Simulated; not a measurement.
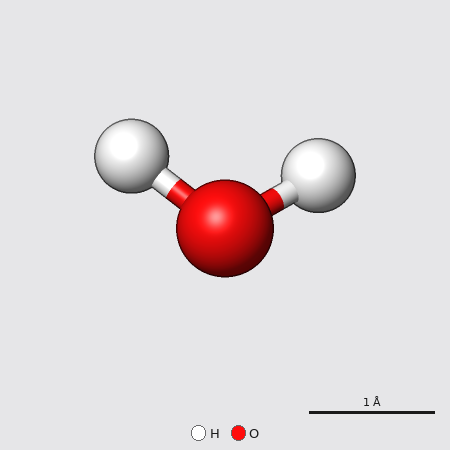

The picture shows a molecular structure as a ball-and-stick model. Every bond is drawn as one stick, whatever its order.

The geometry was computed by an optimisation with PBE0-D4/def2-TZVP.

Question: What is the molecular formula?

Answer: H2O, 3 atoms: 2 hydrogen and 1 oxygen.

Question: How many bonds of each kind are drawn?

Answer: 2 O–H. Sticks follow a distance rule.

The PBE0-D4/def2-TZVP relaxation behind this (3 atoms in its input) took 0.45 s of wall time on 8 threads of Arm Neoverse V2. The host was shared, so the time is rough. The program was a development build.
